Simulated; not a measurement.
Single-point calculation, with input and output: GeH3F (charge +1)

GeH3F, charge +1, multiplicity 2, computed with BCCD(T)/aug-cc-pVDZ, UHF.

The run did not end well. The geometry is that of the parent species in another charge or spin state. The geometry comes from this level: PBE0-D4/def2-TZVP.

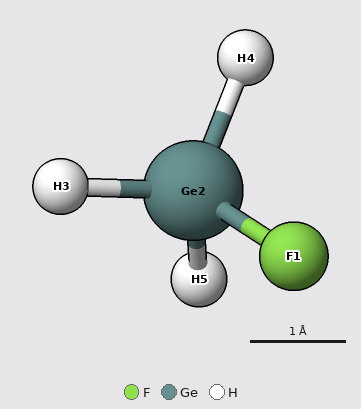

Figure 1. The structure as given in the input (ball-and-stick view, seen at a tilt; atoms are numbered from 1 in the order of the input). Sticks mark near contacts. Bond lengths as drawn: F–Ge 1.74 Å and Ge–H 1.53 Å.

Input file
```yaml
crystal:
  periodic: [false, false, false]
  atoms:
    - {symbol: F, position_ang: [-1.046500, 0.474300, 1.162200]}
    - {symbol: Ge, position_ang: [0.068200, -0.041600, -0.072800]}
    - {symbol: H, position_ang: [1.331000, -0.512000, 0.658600]}
    - {symbol: H, position_ang: [-0.627800, -1.178000, -0.831200]}
    - {symbol: H, position_ang: [0.325100, 1.183600, -0.958100]}
basis:
  gaussian: {orbitals: aug-cc-pVDZ}
total_charge: 1
magnetization: {spin_polarized: true, initial_magnetization: 1}
correlation: {method: bccd_t, frozen_orbitals: {F: 1, Ge: 9, H: 0}}
accuracy: high
scf: {omitted_lower_state_checks: [cluster_reference, increment]}
```

Run as:
```bash
dft run molecule.yaml --threads 1 --pin off --max-ram 3480MiB --events-out events.jsonl --progress --plain --runs-dir runs
```

Log
```
Functional definition: HF
  name "HF"
  exchange = exact_x
  correlation = 0
these checks for a lower state are left out or cut short: cluster_reference, increment
1739 factors; integrals over basis functions are off by at most 4.5e-9 eV
mean field evaluation 1: about -59207.4577 eV, gradient 4.4e1 eV
mean field evaluation 2: about -59207.4771 eV, gradient 4.4e1 eV
mean field evaluation 4: about -59214.7142 eV, gradient 3.9e0 eV
mean field evaluation 8: about -59214.9408 eV, gradient 6.2e-1 eV
mean field evaluation 16: about -59214.9608 eV, gradient 1.4e-2 eV
mean field evaluation 32: about -59214.9473 eV, gradient 6.5e-1 eV
mean field evaluation 64: about -59214.9607 eV, gradient 3.6e-3 eV
mean field evaluation 96: about -59214.8427 eV, gradient 3.0e-3 eV
mean field evaluation 128: about -59214.8419 eV, gradient 9.0e-2 eV
mean field evaluation 160: about -59214.9586 eV, gradient 2.4e-3 eV
mean field -59214.96076040 eV, -2176.1096706028 hartree, gradient 4.7e-8 eV, S^2 0.774021; 9 other end points of the search recorded, 0 dependent functions left out
10 core orbitals not correlated: weight in the atoms' cores, before any rotation towards them, 1.000 or more for the frozen orbitals, at most 0.000 for the correlated occupied ones
reference -59214.96076040 eV, -2176.1096706028 hartree; 12, 11 occupied and 64, 65 virtual orbitals, 1739 factors
second order -8.84952838 eV of doubles, -0.00000000 eV of singles
cycle   1  -8.90571984 eV  change   -5.6e-2 eV  update   1.2e-1
cycle   2  -9.25477159 eV  change   -3.5e-1 eV  update   5.5e-2
cycle   3  -9.40473382 eV  change   -1.5e-1 eV  update   4.1e-2
cycle   4  -9.41342191 eV  change   -8.7e-3 eV  update   2.5e-2
cycle   5  -9.42134358 eV  change   -7.9e-3 eV  update   1.8e-2
cycle   6  -9.43054172 eV  change   -9.2e-3 eV  update   1.1e-2
cycle   7  -9.42421389 eV  change    6.3e-3 eV  update   6.6e-3
cycle   8  -9.41783899 eV  change    6.4e-3 eV  update   3.0e-3
cycle   9  -9.41717390 eV  change    6.7e-4 eV  update   1.4e-3
cycle  10  -9.41771775 eV  change   -5.4e-4 eV  update   8.2e-4
cycle  11  -9.41713672 eV  change    5.8e-4 eV  update   5.0e-4
cycle  12  -9.41663084 eV  change    5.1e-4 eV  update   3.0e-4
cycle  13  -9.41692937 eV  change   -3.0e-4 eV  update   2.0e-4
cycle  14  -9.41701274 eV  change   -8.3e-5 eV  update   1.4e-4
cycle  15  -9.41684463 eV  change    1.7e-4 eV  update   7.3e-5
cycle  16  -9.41689443 eV  change   -5.0e-5 eV  update   4.5e-5
cycle  17  -9.41689060 eV  change    3.8e-6 eV  update   3.1e-5
cycle  18  -9.41689573 eV  change   -5.1e-6 eV  update   2.8e-5
cycle  19  -9.41689233 eV  change    3.4e-6 eV  update   2.7e-5
cycle  20  -9.41689100 eV  change    1.3e-6 eV  update   2.7e-5
cycle  21  -9.41689101 eV  change   -1.8e-8 eV  update   2.7e-5
cycle  22  -9.41689064 eV  change    3.7e-7 eV  update   2.7e-5
cycle  23  -9.41689077 eV  change   -1.3e-7 eV  update   2.7e-5
cycle  24  -9.41689160 eV  change   -8.3e-7 eV  update   2.7e-5
cycle  25  -9.41690005 eV  change   -8.5e-6 eV  update   2.7e-5
cycle  26  -9.41695186 eV  change   -5.2e-5 eV  update   2.7e-5
cycle  27  -9.41695061 eV  change    1.2e-6 eV  update   2.7e-5
cycle  28  -9.41696503 eV  change   -1.4e-5 eV  update   2.7e-5
cycle  29  -9.41708247 eV  change   -1.2e-4 eV  update   2.8e-5
cycle  30  -9.41737784 eV  change   -3.0e-4 eV  update   3.3e-5
cycle  31  -9.41763030 eV  change   -2.5e-4 eV  update   5.9e-5
cycle  32  -9.41766135 eV  change   -3.1e-5 eV  update   8.4e-5
cycle  33  -9.41828371 eV  change   -6.2e-4 eV  update   8.8e-5
cycle  34  -9.42025288 eV  change   -2.0e-3 eV  update   1.5e-4
cycle  35  -9.42007781 eV  change    1.8e-4 eV  update   3.6e-4
cycle  36  -9.41992942 eV  change    1.5e-4 eV  update   3.4e-4
cycle  37  -9.42045697 eV  change   -5.3e-4 eV  update   3.3e-4
cycle  38  -9.41907172 eV  change    1.4e-3 eV  update   3.9e-4
cycle  39  -9.41915323 eV  change   -8.2e-5 eV  update   2.4e-4
cycle  40  -9.42200795 eV  change   -2.9e-3 eV  update   2.4e-4
cycle  41  -9.42239503 eV  change   -3.9e-4 eV  update   5.5e-4
cycle  42  -9.42265296 eV  change   -2.6e-4 eV  update   5.9e-4
cycle  43  -9.42153961 eV  change    1.1e-3 eV  update   6.2e-4
cycle  44  -9.42126374 eV  change    2.8e-4 eV  update   5.0e-4
cycle  45  -9.42366662 eV  change   -2.4e-3 eV  update   4.7e-4
cycle  46  -9.43526742 eV  change   -1.2e-2 eV  update   7.2e-4
cycle  47  -9.41818731 eV  change    1.7e-2 eV  update   2.0e-3
cycle  48  -9.41856256 eV  change   -3.8e-4 eV  update   1.4e-4
cycle  49  -9.42002396 eV  change   -1.5e-3 eV  update   1.8e-4
cycle  50  -9.42362543 eV  change   -3.6e-3 eV  update   3.4e-4
cycle  51  -9.43312682 eV  change   -9.5e-3 eV  update   7.2e-4
cycle  52  -9.43676326 eV  change   -3.6e-3 eV  update   1.7e-3
cycle  53  -9.43756040 eV  change   -8.0e-4 eV  update   2.1e-3
cycle  54  -9.43379162 eV  change    3.8e-3 eV  update   2.2e-3
cycle  55  -9.42063156 eV  change    1.3e-2 eV  update   1.8e-3
cycle  56  -9.41983502 eV  change    8.0e-4 eV  update   4.0e-4
cycle  57  -9.41932301 eV  change    5.1e-4 eV  update   3.1e-4
cycle  58  -9.41948747 eV  change   -1.6e-4 eV  update   2.6e-4
cycle  59  -9.42281128 eV  change   -3.3e-3 eV  update   2.8e-4
cycle  60  -9.43841389 eV  change   -1.6e-2 eV  update   6.4e-4
cycle  61  -9.42590820 eV  change    1.3e-2 eV  update   2.3e-3
cycle  62  -9.43946239 eV  change   -1.4e-2 eV  update   9.6e-4
cycle  63  -9.43268705 eV  change    6.8e-3 eV  update   2.4e-3
cycle  64  -9.43519699 eV  change   -2.5e-3 eV  update   1.7e-3
cycle  65  -9.43658597 eV  change   -1.4e-3 eV  update   2.0e-3
cycle  66  -9.43339844 eV  change    3.2e-3 eV  update   2.1e-3
cycle  67  -9.43465459 eV  change   -1.3e-3 eV  update   1.8e-3
cycle  68  -9.43818448 eV  change   -3.5e-3 eV  update   1.9e-3
cycle  69  -9.41836909 eV  change    2.0e-2 eV  update   2.3e-3
cycle  70  -9.41273092 eV  change    5.6e-3 eV  update   1.7e-4
cycle  71  -9.41371859 eV  change   -9.9e-4 eV  update   4.6e-4
cycle  72  -9.41529672 eV  change   -1.6e-3 eV  update   3.5e-4
cycle  73  -9.41557677 eV  change   -2.8e-4 eV  update   1.8e-4
cycle  74  -9.41563362 eV  change   -5.7e-5 eV  update   1.5e-4
cycle  75  -9.41622576 eV  change   -5.9e-4 eV  update   1.4e-4
cycle  76  -9.41764822 eV  change   -1.4e-3 eV  update   8.1e-5
cycle  77  -9.41769447 eV  change   -4.6e-5 eV  update   8.5e-5
cycle  78  -9.41461485 eV  change    3.1e-3 eV  update   8.9e-5
cycle  79  -9.41412415 eV  change    4.9e-4 eV  update   2.5e-4
cycle  80  -9.41510651 eV  change   -9.8e-4 eV  update   3.0e-4
cycle  81  -9.41989100 eV  change   -4.8e-3 eV  update   2.0e-4
cycle  82  -9.41878481 eV  change    1.1e-3 eV  update   3.3e-4
cycle  83  -9.42167748 eV  change   -2.9e-3 eV  update   2.0e-4
cycle  84  -9.42898539 eV  change   -7.3e-3 eV  update   5.1e-4
cycle  85  -9.42803952 eV  change    9.5e-4 eV  update   1.3e-3
cycle  86  -9.43247644 eV  change   -4.4e-3 eV  update   1.2e-3
cycle  87  -9.43043262 eV  change    2.0e-3 eV  update   1.7e-3
cycle  88  -9.42733868 eV  change    3.1e-3 eV  update   1.4e-3
cycle  89  -9.42328536 eV  change    4.1e-3 eV  update   1.1e-3
cycle  90  -9.42010025 eV  change    3.2e-3 eV  update   6.8e-4
cycle  91  -9.42229196 eV  change   -2.2e-3 eV  update   3.4e-4
cycle  92  -9.41736377 eV  change    4.9e-3 eV  update   5.9e-4
cycle  93  -9.42036531 eV  change   -3.0e-3 eV  update   6.5e-5
cycle  94  -9.41845708 eV  change    1.9e-3 eV  update   3.8e-4
cycle  95  -9.42066736 eV  change   -2.2e-3 eV  update   1.7e-4
cycle  96  -9.43775903 eV  change   -1.7e-2 eV  update   4.0e-4
cycle  97  -9.43124169 eV  change    6.5e-3 eV  update   2.2e-3
cycle  98  -9.42256463 eV  change    8.7e-3 eV  update   1.5e-3
cycle  99  -9.42341390 eV  change   -8.5e-4 eV  update   6.0e-4
cycle 100  -9.42093236 eV  change    2.5e-3 eV  update   6.9e-4
cycle 101  -9.42211839 eV  change   -1.2e-3 eV  update   4.3e-4
cycle 102  -9.41780542 eV  change    4.3e-3 eV  update   5.5e-4
cycle 103  -9.41530767 eV  change    2.5e-3 eV  update   9.7e-5
cycle 104  -9.41543391 eV  change   -1.3e-4 eV  update   1.8e-4
cycle 105  -9.41524127 eV  change    1.9e-4 eV  update   1.7e-4
cycle 106  -9.41682108 eV  change   -1.6e-3 eV  update   1.9e-4
cycle 107  -9.42457977 eV  change   -7.8e-3 eV  update   5.4e-5
cycle 108  -9.41749605 eV  change    7.1e-3 eV  update   8.1e-4
cycle 109  -9.41716790 eV  change    3.3e-4 eV  update   6.7e-5
cycle 110  -9.41630799 eV  change    8.6e-4 eV  update   4.4e-5
cycle 111  -9.41603250 eV  change    2.8e-4 eV  update   7.7e-5
cycle 112  -9.41649086 eV  change   -4.6e-4 eV  update   1.0e-4
cycle 113  -9.41733122 eV  change   -8.4e-4 eV  update   5.4e-5
cycle 114  -9.41709571 eV  change    2.4e-4 eV  update   5.3e-5
cycle 115  -9.41661671 eV  change    4.8e-4 eV  update   3.4e-5
cycle 116  -9.41704384 eV  change   -4.3e-4 eV  update   4.6e-5
cycle 117  -9.44283493 eV  change   -2.6e-2 eV  update   3.2e-5
cycle 118  -9.41795642 eV  change    2.5e-2 eV  update   2.8e-3
cycle 119  -9.42020287 eV  change   -2.2e-3 eV  update   1.2e-4
cycle 120  -9.41707682 eV  change    3.1e-3 eV  update   3.6e-4
cycle 121  -9.41713620 eV  change   -5.9e-5 eV  update   3.2e-5
cycle 122  -9.41719976 eV  change   -6.4e-5 eV  update   3.5e-5
cycle 123  -9.41991019 eV  change   -2.7e-3 eV  update   3.9e-5
cycle 124  -9.41799013 eV  change    1.9e-3 eV  update   3.1e-4
cycle 125  -9.41940693 eV  change   -1.4e-3 eV  update   1.1e-4
cycle 126  -9.42144966 eV  change   -2.0e-3 eV  update   2.6e-4
cycle 127  -9.42323130 eV  change   -1.8e-3 eV  update   4.8e-4
cycle 128  -9.41799249 eV  change    5.2e-3 eV  update   6.6e-4
cycle 129  -9.41889297 eV  change   -9.0e-4 eV  update   1.1e-4
cycle 130  -9.41647091 eV  change    2.4e-3 eV  update   2.2e-4
cycle 131  -9.43194952 eV  change   -1.5e-2 eV  update   5.8e-5
cycle 132  -9.42462382 eV  change    7.3e-3 eV  update   1.6e-3
cycle 133  -9.42856625 eV  change   -3.9e-3 eV  update   8.1e-4
cycle 134  -9.42663485 eV  change    1.9e-3 eV  update   1.2e-3
cycle 135  -9.43699798 eV  change   -1.0e-2 eV  update   1.0e-3
cycle 136  -9.43644029 eV  change    5.6e-4 eV  update   2.1e-3
cycle 137  -9.42204798 eV  change    1.4e-2 eV  update   2.1e-3
cycle 138  -9.41940956 eV  change    2.6e-3 eV  update   5.4e-4
cycle 139  -9.41478570 eV  change    4.6e-3 eV  update   2.6e-4
cycle 140  -9.41559571 eV  change   -8.1e-4 eV  update   2.4e-4
cycle 141  -9.41552936 eV  change    6.6e-5 eV  update   1.5e-4
cycle 142  -9.41541691 eV  change    1.1e-4 eV  update   1.6e-4
cycle 143  -9.41541758 eV  change   -6.7e-7 eV  update   1.7e-4
cycle 144  -9.41490877 eV  change    5.1e-4 eV  update   1.7e-4
cycle 145  -9.41456681 eV  change    3.4e-4 eV  update   2.3e-4
cycle 146  -9.41397476 eV  change    5.9e-4 eV  update   2.6e-4
cycle 147  -9.42134166 eV  change   -7.4e-3 eV  update   3.2e-4
cycle 148  -9.42885122 eV  change   -7.5e-3 eV  update   4.8e-4
cycle 149  -9.42459678 eV  change    4.3e-3 eV  update   1.3e-3
cycle 150  -9.42385035 eV  change    7.5e-4 eV  update   8.4e-4
cycle 151  -9.42150214 eV  change    2.3e-3 eV  update   7.6e-4
cycle 152  -9.41980923 eV  change    1.7e-3 eV  update   5.0e-4
cycle 153  -9.41942308 eV  change    3.9e-4 eV  update   3.2e-4
cycle 154  -9.41928495 eV  change    1.4e-4 eV  update   2.8e-4
cycle 155  -9.41921623 eV  change    6.9e-5 eV  update   2.6e-4
cycle 156  -9.41867087 eV  change    5.5e-4 eV  update   2.5e-4
cycle 157  -9.42150093 eV  change   -2.8e-3 eV  update   1.9e-4
cycle 158  -9.41980203 eV  change    1.7e-3 eV  update   5.0e-4
cycle 159  -9.41833150 eV  change    1.5e-3 eV  update   3.2e-4
cycle 160  -9.42686525 eV  change   -8.5e-3 eV  update   1.6e-4
cycle 161  -9.42009867 eV  change    6.8e-3 eV  update   1.1e-3
cycle 162  -9.41952835 eV  change    5.7e-4 eV  update   3.5e-4
cycle 163  -9.41974672 eV  change   -2.2e-4 eV  update   2.9e-4
cycle 164  -9.41986127 eV  change   -1.1e-4 eV  update   3.1e-4
cycle 165  -9.42123459 eV  change   -1.4e-3 eV  update   3.2e-4
cycle 166  -9.42035678 eV  change    8.8e-4 eV  update   4.6e-4
cycle 167  -9.41934175 eV  change    1.0e-3 eV  update   3.7e-4
cycle 168  -9.41935857 eV  change   -1.7e-5 eV  update   2.6e-4
cycle 169  -9.41842117 eV  change    9.4e-4 eV  update   2.6e-4
cycle 170  -9.48473572 eV  change   -6.6e-2 eV  update   1.6e-4
cycle 171  -9.47368331 eV  change    1.1e-2 eV  update   7.2e-3
cycle 172  -9.45006951 eV  change    2.4e-2 eV  update   6.0e-3
cycle 173  -9.42326386 eV  change    2.7e-2 eV  update   3.5e-3
cycle 174  -9.41755702 eV  change    5.7e-3 eV  update   6.7e-4
cycle 175  -9.41799612 eV  change   -4.4e-4 eV  update   7.5e-5
cycle 176  -9.41515309 eV  change    2.8e-3 eV  update   1.2e-4
cycle 177  -9.41528868 eV  change   -1.4e-4 eV  update   1.9e-4
cycle 178  -9.41463006 eV  change    6.6e-4 eV  update   1.8e-4
cycle 179  -9.41455842 eV  change    7.2e-5 eV  update   2.5e-4
cycle 180  -9.41435589 eV  change    2.0e-4 eV  update   2.5e-4
cycle 181  -9.41554015 eV  change   -1.2e-3 eV  update   2.8e-4
cycle 182  -9.41440048 eV  change    1.1e-3 eV  update   1.6e-4
cycle 183  -9.41450558 eV  change   -1.1e-4 eV  update   2.8e-4
cycle 184  -9.41455859 eV  change   -5.3e-5 eV  update   2.6e-4
cycle 185  -9.41490992 eV  change   -3.5e-4 eV  update   2.6e-4
cycle 186  -9.41520159 eV  change   -2.9e-4 eV  update   2.2e-4
cycle 187  -9.42285090 eV  change   -7.6e-3 eV  update   1.9e-4
cycle 188  -9.41820266 eV  change    4.6e-3 eV  update   6.5e-4
cycle 189  -9.42114790 eV  change   -2.9e-3 eV  update   1.4e-4
cycle 190  -9.42348896 eV  change   -2.3e-3 eV  update   4.6e-4
cycle 191  -9.42121063 eV  change    2.3e-3 eV  update   7.2e-4
cycle 192  -9.42109332 eV  change    1.2e-4 eV  update   4.7e-4
cycle 193  -9.42080261 eV  change    2.9e-4 eV  update   4.6e-4
cycle 194  -9.42140953 eV  change   -6.1e-4 eV  update   4.2e-4
cycle 195  -9.42423530 eV  change   -2.8e-3 eV  update   4.9e-4
cycle 196  -9.42061666 eV  change    3.6e-3 eV  update   7.8e-4
cycle 197  -9.41898041 eV  change    1.6e-3 eV  update   4.0e-4
cycle 198  -9.42308504 eV  change   -4.1e-3 eV  update   2.3e-4
cycle 199  -9.42046881 eV  change    2.6e-3 eV  update   6.6e-4
cycle 200  -9.45729646 eV  change   -3.7e-2 eV  update   3.9e-4
cycle 201  -9.44461627 eV  change    1.3e-2 eV  update   4.3e-3
cycle 202  -9.41133576 eV  change    3.3e-2 eV  update   3.0e-3
cycle 203  -9.41285101 eV  change   -1.5e-3 eV  update   6.0e-4
cycle 204  -9.41462193 eV  change   -1.8e-3 eV  update   4.4e-4
cycle 205  -9.41442988 eV  change    1.9e-4 eV  update   2.5e-4
cycle 206  -9.41520545 eV  change   -7.8e-4 eV  update   2.7e-4
cycle 207  -9.41595906 eV  change   -7.5e-4 eV  update   1.8e-4
cycle 208  -9.41827987 eV  change   -2.3e-3 eV  update   1.0e-4
cycle 209  -9.41857149 eV  change   -2.9e-4 eV  update   1.5e-4
cycle 210  -9.41796251 eV  change    6.1e-4 eV  update   1.8e-4
cycle 211  -9.42103236 eV  change   -3.1e-3 eV  update   1.2e-4
cycle 212  -9.42177906 eV  change   -7.5e-4 eV  update   4.5e-4
cycle 213  -9.42208657 eV  change   -3.1e-4 eV  update   5.3e-4
cycle 214  -9.42023509 eV  change    1.9e-3 eV  update   5.6e-4
cycle 215  -9.42024762 eV  change   -1.3e-5 eV  update   3.6e-4
cycle 216  -9.41995894 eV  change    2.9e-4 eV  update   3.5e-4
cycle 217  -9.41784960 eV  change    2.1e-3 eV  update   3.2e-4
cycle 218  -9.41607304 eV  change    1.8e-3 eV  update   1.0e-4
cycle 219  -9.41957614 eV  change   -3.5e-3 eV  update   9.4e-5
cycle 220  -9.42837434 eV  change   -8.8e-3 eV  update   3.0e-4
cycle 221  -9.42752228 eV  change    8.5e-4 eV  update   1.2e-3
cycle 222  -9.42850359 eV  change   -9.8e-4 eV  update   1.1e-3
cycle 223  -9.43592048 eV  change   -7.4e-3 eV  update   1.2e-3
cycle 224  -9.42067716 eV  change    1.5e-2 eV  update   2.0e-3
cycle 225  -9.42035022 eV  change    3.3e-4 eV  update   4.0e-4
cycle 226  -9.42740709 eV  change   -7.1e-3 eV  update   3.6e-4
cycle 227  -9.42492533 eV  change    2.5e-3 eV  update   1.1e-3
cycle 228  -9.51715758 eV  change   -9.2e-2 eV  update   8.4e-4
cycle 229  -9.42377976 eV  change    9.3e-2 eV  update   1.0e-2
cycle 230  -9.42620713 eV  change   -2.4e-3 eV  update   7.5e-4
cycle 231  -9.42772705 eV  change   -1.5e-3 eV  update   9.8e-4
cycle 232  -9.43412321 eV  change   -6.4e-3 eV  update   1.1e-3
cycle 233  -9.43049932 eV  change    3.6e-3 eV  update   1.8e-3
cycle 234  -9.42538241 eV  change    5.1e-3 eV  update   1.4e-3
cycle 235  -9.43272215 eV  change   -7.3e-3 eV  update   8.9e-4
cycle 236  -9.44880308 eV  change   -1.6e-2 eV  update   1.7e-3
cycle 237  -9.45225693 eV  change   -3.5e-3 eV  update   3.4e-3
cycle 238  -9.45366132 eV  change   -1.4e-3 eV  update   3.7e-3
cycle 239  -9.41346029 eV  change    4.0e-2 eV  update   3.9e-3
cycle 240  -9.41368533 eV  change   -2.3e-4 eV  update   3.9e-4
cycle 241  -9.41374568 eV  change   -6.0e-5 eV  update   3.7e-4
cycle 242  -9.41490748 eV  change   -1.2e-3 eV  update   3.6e-4
cycle 243  -9.41582378 eV  change   -9.2e-4 eV  update   2.4e-4
cycle 244  -9.41599160 eV  change   -1.7e-4 eV  update   1.5e-4
cycle 245  -9.41663041 eV  change   -6.4e-4 eV  update   1.4e-4
cycle 246  -9.41603729 eV  change    5.9e-4 eV  update   7.9e-5
cycle 247  -9.41427125 eV  change    1.8e-3 eV  update   1.4e-4
cycle 248  -9.41816776 eV  change   -3.9e-3 eV  update   3.1e-4
```

Outcome

- outcome: stopped at the time limit
- hardware: 1 thread of Arm Neoverse V2, 24 GiB of memory available, shared host
- wall time: 7.9 min
- peak memory: 1.1 GiB

The run was cut off by its time limit, so the output is incomplete.
